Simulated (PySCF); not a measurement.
**Geometry relaxation, with input and output: C4H4N2 (charge +1)**

- system: C4H4N2, charge +1, multiplicity 2
- method: PBE0-D3(BJ)/def2-SVP geometry optimisation, gas phase (PySCF 2.14.0)

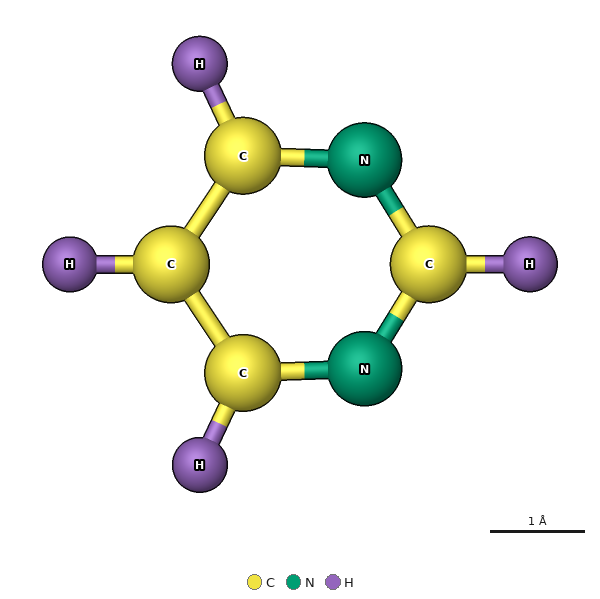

Figure 1. The input geometry (ball-and-stick view, seen on its broad side).

Input file:
```
{"job": {"xc": "PBE0", "basis": "def2-SVP", "d3": "d3bj", "grid": 1, "kind": "geom"}, "charge": 1, "multiplicity": 2}
C     -1.174807     0.074992    -0.010789
C     -0.478487    -1.133880    -0.019157
N      0.820511    -1.168918    -0.018946
C      1.574727    -0.095967    -0.009673
N      0.958954     1.061976     0.001869
C     -0.334363     1.188356     0.002382
H     -2.251342     0.142365    -0.013547
H     -1.000513    -2.088208    -0.024814
H      2.653625    -0.163012    -0.011039
H     -0.733924     2.200072     0.013865
```

The first line tells a small driver script what to run in PySCF; the rest is the geometry in Å.

Hardware: 1 CPU thread, shared host.

Launch command:
```bash
OMP_NUM_THREADS=1 python <driver script> task.json out
```

Output:
```
step   0  E = -263.49305798  max force = 0.027933
step   1  E = -263.49570681  max force = 0.005766
step   2  E = -263.49573894  max force = 0.000475
step   3  E = -263.49573885  max force = 0.000059
optimisation converged
```

Trajectory as extended XYZ (Å, eV, eV/Å), 4 frames, from step=0 to step=3:
```
10
Properties=species:S:1:pos:R:3:forces:R:3 step=0 energy=-7170.01131
C    -1.1748    0.0750   -0.0108    0.6176  -0.0358   0.0027
C    -0.4785   -1.1339   -0.0192   -0.8752  -0.2426  -0.0019
N     0.8205   -1.1689   -0.0190    0.0346   0.2196   0.0005
C     1.5747   -0.0960   -0.0097    1.4363  -0.0878   0.0050
N     0.9589    1.0620    0.0019    0.0142  -0.2229  -0.0032
C    -0.3344    1.1884    0.0024   -0.8278   0.3470   0.0002
H    -2.2513    0.1424   -0.0135   -0.4770   0.0273   0.0043
H    -1.0005   -2.0882   -0.0248   -0.2274  -0.3905  -0.0081
H     2.6536   -0.1630   -0.0110    0.4825  -0.0291  -0.0010
H    -0.7339    2.2001    0.0139   -0.1779   0.4147   0.0016
10
Properties=species:S:1:pos:R:3:forces:R:3 step=1 energy=-7170.08339
C    -1.1803    0.0774   -0.0081   -0.1928   0.0091   0.0006
C    -0.4981   -1.1416   -0.0201    0.0396   0.0004  -0.0005
N     0.8163   -1.1538   -0.0206    0.1379   0.0136   0.0036
C     1.6159   -0.1007   -0.0097   -0.2965   0.0152  -0.0066
N     0.9564    1.0452    0.0013    0.1369  -0.0260   0.0028
C    -0.3489    1.1998    0.0029    0.0390  -0.0037   0.0003
H    -2.2721    0.1467   -0.0072    0.0698  -0.0033  -0.0003
H    -1.0124   -2.1129   -0.0292    0.0030   0.0182  -0.0007
H     2.7054   -0.1699   -0.0108    0.0601  -0.0051   0.0014
H    -0.7362    2.2283    0.0133    0.0030  -0.0184  -0.0005
10
Properties=species:S:1:pos:R:3:forces:R:3 step=2 energy=-7170.08427
C    -1.1820    0.0790   -0.0082    0.0069  -0.0013   0.0007
C    -0.4985   -1.1405   -0.0211    0.0009  -0.0004  -0.0004
N     0.8162   -1.1559   -0.0213   -0.0108  -0.0032   0.0000
C     1.6124   -0.1027   -0.0099    0.0244  -0.0041   0.0011
N     0.9595    1.0449    0.0025   -0.0098   0.0056  -0.0003
C    -0.3462    1.1996    0.0039    0.0022   0.0021   0.0002
H    -2.2716    0.1498   -0.0075   -0.0027   0.0009  -0.0001
H    -1.0154   -2.1102   -0.0311    0.0038   0.0036  -0.0006
H     2.7041   -0.1736   -0.0105   -0.0193   0.0005  -0.0005
H    -0.7334    2.2279    0.0150    0.0045  -0.0037   0.0001
10
Properties=species:S:1:pos:R:3:forces:R:3 step=3 energy=-7170.08427
C    -1.1819    0.0807   -0.0080    0.0030  -0.0011   0.0001
C    -0.5002   -1.1397   -0.0221   -0.0010   0.0014  -0.0003
N     0.8144   -1.1570   -0.0223   -0.0011   0.0005   0.0005
C     1.6123   -0.1050   -0.0099    0.0014  -0.0024  -0.0005
N     0.9609    1.0435    0.0034   -0.0016   0.0004   0.0000
C    -0.3445    1.2000    0.0050    0.0002   0.0008   0.0002
H    -2.2715    0.1531   -0.0073   -0.0009   0.0008   0.0000
H    -1.0180   -2.1087   -0.0331   -0.0011  -0.0002  -0.0004
H     2.7032   -0.1775   -0.0107    0.0007  -0.0009   0.0001
H    -0.7298    2.2289    0.0168    0.0003   0.0007   0.0004
```

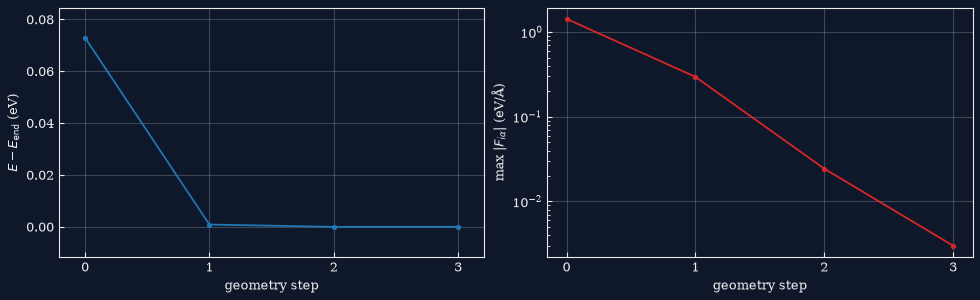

Figure 2. Progress of the relaxation, step by step (steps are counted from 0).

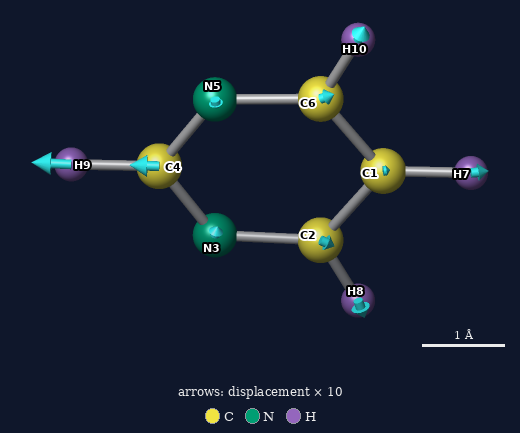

Figure 3. The starting structure with the displacements as teal arrows, magnified 10 times (ball-and-stick view, seen at an oblique angle). The two geometries are laid on each other by the best rigid fit. Over 3 geometry steps the energy falls by 0.073 eV. Largest force component: 1.4 eV/Å at the start, 0.003 eV/Å at the end. The largest move after the best rigid fit is that of H9, 0.049 Å. By element the largest moves are H 0.049 Å, C 0.037 Å, N 0.015 Å. Among the contacts that change: C2–N3 1.299 → 1.315 Å, C1–H7 1.079 → 1.092 Å, C2–H8 1.088 → 1.099 Å, C4–N5 1.312 → 1.320 Å. Among the angles that change: N3–C4–N5 116.9° → 113.3°, C2–N3–C4 123.6° → 126.4°. (Atoms are counted from 1 in the order of the input.)

Summary:

| quantity | value |
| --- | --- |
| outcome | converged |
| total energy | −263.495739 hartree |
| ⟨S²⟩ | 0.760 |
| point group | C2v |
| wall time | 24 s |
| peak memory | 0.43 GiB |

Hardware: one thread of Intel Xeon at 2.6 GHz. The machine was shared with other jobs.
